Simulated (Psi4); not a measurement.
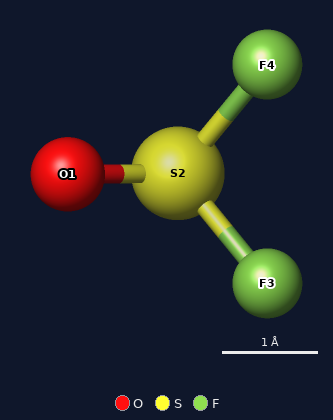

**Figure 1.** The starting structure (ball-and-stick view, seen on its broad side; atoms are numbered from 1 in the order of the input). Bond lengths as drawn: F–S 1.59 Å and O–S 1.42 Å.

**Run report: SOF2, molecular dynamics (part 1 of 2)**

- system: SOF2
- method: HF/6-31G**, RHF (Psi4 1.11)

The geometry comes from this level: PBE0-D4/def2-TZVP (4 decimals).

Input (run.py)
```python
import numpy as np
from ase.calculators.psi4 import Psi4
from ase.io import read
from ase import units
from ase.md.velocitydistribution import MaxwellBoltzmannDistribution, Stationary
from ase.md.verlet import VelocityVerlet

atoms = read('f2os.sdf')
calc = Psi4(atoms=atoms, method='scf', basis='6-31G**', memory='1600MB', num_threads=1, charge=0, multiplicity=1, label='psi4-calc', reference='rhf')
atoms.calc = calc

MaxwellBoltzmannDistribution(atoms, temperature_K=100.0, rng=np.random.default_rng(759))
Stationary(atoms)
dyn = VelocityVerlet(atoms, 0.25 * units.fs)
def show():
    ep, ek = atoms.get_potential_energy(), atoms.get_kinetic_energy()
    print(f'step {dyn.nsteps:3d}  Epot {ep:14.6f}  Ekin {ek:9.6f}  Etot {ep + ek:14.6f} eV  T {atoms.get_temperature():7.1f} K')
dyn.attach(show)
dyn.run(40)
```

File f2os.sdf
```

     RDKit          3D

  4  3  0  0  0  0  0  0  0  0999 V2000
    0.9324    0.0666   -1.0178 O   0  0  0  0  0  0  0  0  0  0  0  0
   -0.1513   -0.4262   -0.2457 S   0  0  0  0  0  0  0  0  0  0  0  0
   -1.1244    0.8042    0.0004 F   0  0  0  0  0  0  0  0  0  0  0  0
    0.3433   -0.4446    1.2631 F   0  0  0  0  0  0  0  0  0  0  0  0
  2  1  1  0
  3  2  1  0
  4  2  1  0
M  CHG  2   1  -1   2   1
M  END
$$$$
```

Launched with:
```bash
python run.py
```

What the program printed
```
gradient() will perform analytic gradient computation.

   => Loading Basis Set <=

    Name: 6-31G**
    Role: ORBITAL
    Keyword: BASIS

         ---------------------------------------------------------
                                   SCF
                              RHF Reference
                        1 Threads,   1525 MiB Core
         ---------------------------------------------------------

  ==> Geometry <==

    Molecular point group: c1
    Full point group: C1

    Geometry (in Angstrom), charge = 0, multiplicity = 1:

       Center              X                  Y                   Z               Mass
    ------------   -----------------  -----------------  -----------------  -----------------
         O            0.960319376490     0.147863072835    -1.015923739449    15.994914619570
         S           -0.087937610491    -0.362964939241    -0.230862438852    31.972071174400
         F           -1.059495931377     0.863869638671     0.019591535051    18.998403162730
         F            0.398983635398    -0.377529625424     1.224237411864    18.998403162730

  Running in c1 symmetry.

  Rotational constants: A =      0.29542  B =      0.28595  C =      0.17034 [cm^-1]
  Rotational constants: A =   8856.56149  B =   8572.56774  C =   5106.69507 [MHz]
  Nuclear repulsion =  196.964432269451436

  Charge       = 0
  Multiplicity = 1
  Electrons    = 42
  Nalpha       = 21
  Nbeta        = 21

  ==> Algorithm <==

  SCF Algorithm Type is DF.
  DIIS enabled.
  MOM disabled.
  Fractional occupation disabled.
  Guess Type is SAD.
  Energy threshold   = 1.00e-08
  Density threshold  = 1.00e-08
  Integral threshold = 1.00e-12

  ==> Primary Basis <==

  Basis Set: 6-31G**
    Blend: 6-31G**
    Number of shells: 26
    Number of basis functions: 64
    Number of Cartesian functions: 64
    Spherical Harmonics?: false
    Max angular momentum: 2

   => Loading Basis Set <=

    Name: (6-31G** AUX)
    Role: JKFIT
    Keyword: DF_BASIS_SCF

  ==> Integral Setup <==

  DFHelper Memory: AOs need 0.013 GiB; user supplied 1.118 GiB.
  SCF_SUBTYPE=INCORE selected. In-core MEM_DF algorithm will be used.
  Using in-core AOs.

  ==> MemDFJK: Density-Fitted J/K Matrices <==

    J tasked:                   Yes
    K tasked:                   Yes
    wK tasked:                   No
    Memory [MiB]:              1144
    Algorithm:                 Core
    Schwarz Cutoff:           1E-12
    Mask sparsity (%):       0.2930
    Fitting Condition:        1E-10

   => Auxiliary Basis Set <=

  Basis Set: (6-31G** AUX)
    Blend: CC-PVDZ-JKFIT
    Number of shells: 108
    Number of basis functions: 373
    Number of Cartesian functions: 373
    Spherical Harmonics?: false
    Max angular momentum: 3

  Minimum eigenvalue in the overlap matrix is 4.5334568388E-03.
  Reciprocal condition number of the overlap matrix is 8.2614236938E-04.
    Using symmetric orthogonalization.

  ==> Pre-Iterations <==

  SCF Guess: Superposition of Atomic Densities via on-the-fly atomic UHF (no occupation information).

   -------------------------
    Irrep   Nso     Nmo
   -------------------------
     A         64      64
   -------------------------
    Total      64      64
   -------------------------

  ==> Iterations <==

                           Total Energy        Delta E     RMS |[F,P]|

   @DF-RHF iter SAD:  -671.04958523947289   -6.71050e+02   0.00000e+00
   @DF-RHF iter   1:  -671.04118800469132    8.39723e-03   9.16293e-03 DIIS/ADIIS
   @DF-RHF iter   2:  -671.11946543538579   -7.82774e-02   6.43985e-03 DIIS/ADIIS
   @DF-RHF iter   3:  -671.18003952389336   -6.05741e-02   7.96290e-04 DIIS/ADIIS
   @DF-RHF iter   4:  -671.18112561568330   -1.08609e-03   2.69585e-04 DIIS/ADIIS
   @DF-RHF iter   5:  -671.18126855120363   -1.42936e-04   7.23469e-05 DIIS
   @DF-RHF iter   6:  -671.18128219352104   -1.36423e-05   2.03128e-05 DIIS
   @DF-RHF iter   7:  -671.18128477052824   -2.57701e-06   5.40488e-06 DIIS
   @DF-RHF iter   8:  -671.18128495860822   -1.88080e-07   1.55668e-06 DIIS
   @DF-RHF iter   9:  -671.18128496869610   -1.00879e-08   7.28796e-07 DIIS
   @DF-RHF iter  10:  -671.18128497064583   -1.94973e-09   1.82432e-07 DIIS
   @DF-RHF iter  11:  -671.18128497092334   -2.77510e-10   5.68987e-08 DIIS
   @DF-RHF iter  12:  -671.18128497095211   -2.87628e-11   1.29183e-08 DIIS
   @DF-RHF iter  13:  -671.18128497095256   -4.54747e-13   3.54984e-09 DIIS
  Energy and wave function converged.

  ==> Post-Iterations <==

    Orbital Energies [Eh]
    ---------------------

    Doubly Occupied:

       1A    -92.242370     2A    -26.380715     3A    -26.359027
       4A    -20.605699     5A     -9.219420     6A     -6.902231
       7A     -6.901724     8A     -6.897651     9A     -1.729335
      10A     -1.653540    11A     -1.457229    12A     -0.982191
      13A     -0.824107    14A     -0.800712    15A     -0.773143
      16A     -0.716962    17A     -0.700238    18A     -0.680183
      19A     -0.599343    20A     -0.550445    21A     -0.486405

    Virtual:

      22A      0.130816    23A      0.177757    24A      0.289851
      25A      0.395767    26A      0.465305    27A      0.482512
      28A      0.583057    29A      0.841604    30A      0.892989
      31A      0.936997    32A      1.021567    33A      1.110928
      34A      1.229310    35A      1.231296    36A      1.362417
      37A      1.435226    38A      1.438488    39A      1.480657
      40A      1.538032    41A      1.606573    42A      1.636350
      43A      1.648541    44A      1.774490    45A      1.990938
      46A      2.042161    47A      2.053017    48A      2.076369
      49A      2.091271    50A      2.098730    51A      2.148563
      52A      2.154760    53A      2.185414    54A      2.270460
      55A      2.338935    56A      2.482156    57A      2.522417
      58A      2.935211    59A      3.171657    60A      3.216740
      61A      4.055730    62A      4.252429    63A      4.336029
      64A      4.832342

    Final Occupation by Irrep:
              A
    DOCC [    21 ]
    NA   [    21 ]
    NB   [    21 ]

  @DF-RHF Final Energy:  -671.18128497095256

   => Energetics <=

    Nuclear Repulsion Energy =            196.9644322694514358
    One-Electron Energy =               -1321.3660954967540420
    Two-Electron Energy =                 453.2203782563501591
    Total Energy =                       -671.1812849709524471

Computation Completed

Properties will be evaluated at   0.000000,   0.000000,   0.000000 [a0]

Properties computed using the SCF density matrix

 Multipole Moments:

 ------------------------------------------------------------------------------------
     Multipole            Electronic (a.u.)      Nuclear  (a.u.)        Total (a.u.)
 ------------------------------------------------------------------------------------

 L = 1.  Multiply by 2.5417464519 to convert [e a0] to [Debye]
 Dipole X            :         -1.1516957            0.6253908           -0.5263049
 Dipole Y            :         -0.2310215           -0.4676587           -0.6986802
 Dipole Z            :          1.3381620           -1.1843451            0.1538169
 Magnitude           :                                                    0.8881500

 ------------------------------------------------------------------------------------

	total time  =          0 seconds =       0.00 minutes

         ------------------------------------------------------------
                                   SCF GRAD
         ------------------------------------------------------------

  ==> Geometry <==

    Molecular point group: c1
    Full point group: C1

    Geometry (in Angstrom), charge = 0, multiplicity = 1:

       Center              X                  Y                   Z               Mass
    ------------   -----------------  -----------------  -----------------  -----------------
         O            0.960319376490     0.147863072835    -1.015923739449    15.994914619570
         S           -0.087937610491    -0.362964939241    -0.230862438852    31.972071174400
         F           -1.059495931377     0.863869638671     0.019591535051    18.998403162730
         F            0.398983635398    -0.377529625424     1.224237411864    18.998403162730

  Nuclear repulsion =  196.964432269451436

  ==> Basis Set <==

  Basis Set: 6-31G**
    Blend: 6-31G**
    Number of shells: 26
    Number of basis functions: 64
    Number of Cartesian functions: 64
    Spherical Harmonics?: false
    Max angular momentum: 2

  ==> DFJKGrad: Density-Fitted SCF Gradients <==

    Gradient:                    1
    J tasked:                  Yes
    K tasked:                  Yes
    wK tasked:                  No
    Integrals threads:           1
    Memory [MiB]:             1144
    Schwarz Cutoff:          1E-12
    Fitting Condition:       1E-10

   => Auxiliary Basis Set <=

  Basis Set: (6-31G** AUX)
    Blend: CC-PVDZ-JKFIT
    Number of shells: 108
    Number of basis functions: 373
    Number of Cartesian functions: 373
    Spherical Harmonics?: false
    Max angular momentum: 3

  -Total Gradient:
     Atom            X                  Y                   Z
    ------   -----------------  -----------------  -----------------
       1       -0.007970600559    -0.000022391505     0.004365017962
       2        0.019239750526    -0.006599673166     0.023076383566
       3       -0.002439489095     0.006950246237    -0.001086429973
       4       -0.008829660872    -0.000328181571    -0.026354971557

	total time  =          0 seconds =       0.00 minutes
```

Standard output
```
step   0  Epot  -18263.789764  Ekin  0.045060  Etot  -18263.744704 eV  T    87.2 K
step   1  Epot  -18263.789776  Ekin  0.045072  Etot  -18263.744704 eV  T    87.2 K
step   2  Epot  -18263.789726  Ekin  0.045022  Etot  -18263.744703 eV  T    87.1 K
step   3  Epot  -18263.789621  Ekin  0.044917  Etot  -18263.744703 eV  T    86.9 K
step   4  Epot  -18263.789467  Ekin  0.044764  Etot  -18263.744703 eV  T    86.6 K
step   5  Epot  -18263.789270  Ekin  0.044567  Etot  -18263.744702 eV  T    86.2 K
step   6  Epot  -18263.789036  Ekin  0.044334  Etot  -18263.744702 eV  T    85.7 K
step   7  Epot  -18263.788770  Ekin  0.044069  Etot  -18263.744702 eV  T    85.2 K
step   8  Epot  -18263.788479  Ekin  0.043778  Etot  -18263.744701 eV  T    84.7 K
step   9  Epot  -18263.788167  Ekin  0.043466  Etot  -18263.744701 eV  T    84.1 K
step  10  Epot  -18263.787838  Ekin  0.043137  Etot  -18263.744701 eV  T    83.4 K
step  11  Epot  -18263.787497  Ekin  0.042796  Etot  -18263.744701 eV  T    82.8 K
step  12  Epot  -18263.787145  Ekin  0.042445  Etot  -18263.744701 eV  T    82.1 K
step  13  Epot  -18263.786788  Ekin  0.042087  Etot  -18263.744701 eV  T    81.4 K
step  14  Epot  -18263.786425  Ekin  0.041725  Etot  -18263.744700 eV  T    80.7 K
step  15  Epot  -18263.786060  Ekin  0.041360  Etot  -18263.744700 eV  T    80.0 K
step  16  Epot  -18263.785692  Ekin  0.040992  Etot  -18263.744700 eV  T    79.3 K
step  17  Epot  -18263.785322  Ekin  0.040621  Etot  -18263.744700 eV  T    78.6 K
step  18  Epot  -18263.784949  Ekin  0.040248  Etot  -18263.744700 eV  T    77.8 K
step  19  Epot  -18263.784572  Ekin  0.039872  Etot  -18263.744701 eV  T    77.1 K
step  20  Epot  -18263.784191  Ekin  0.039490  Etot  -18263.744701 eV  T    76.4 K
step  21  Epot  -18263.783803  Ekin  0.039102  Etot  -18263.744701 eV  T    75.6 K
step  22  Epot  -18263.783407  Ekin  0.038706  Etot  -18263.744701 eV  T    74.9 K
step  23  Epot  -18263.782999  Ekin  0.038298  Etot  -18263.744701 eV  T    74.1 K
step  24  Epot  -18263.782578  Ekin  0.037876  Etot  -18263.744701 eV  T    73.3 K
step  25  Epot  -18263.782141  Ekin  0.037439  Etot  -18263.744701 eV  T    72.4 K
step  26  Epot  -18263.781685  Ekin  0.036984  Etot  -18263.744702 eV  T    71.5 K
step  27  Epot  -18263.781209  Ekin  0.036507  Etot  -18263.744702 eV  T    70.6 K
step  28  Epot  -18263.780711  Ekin  0.036009  Etot  -18263.744702 eV  T    69.6 K
step  29  Epot  -18263.780188  Ekin  0.035486  Etot  -18263.744702 eV  T    68.6 K
step  30  Epot  -18263.779640  Ekin  0.034938  Etot  -18263.744702 eV  T    67.6 K
step  31  Epot  -18263.779066  Ekin  0.034364  Etot  -18263.744702 eV  T    66.5 K
```

Time and hardware: the Psi4 run behind this (4 atoms in its input) needed 23 s of wall time on one thread of Intel Xeon 6975P-C (Granite Rapids). The host was shared with other jobs.
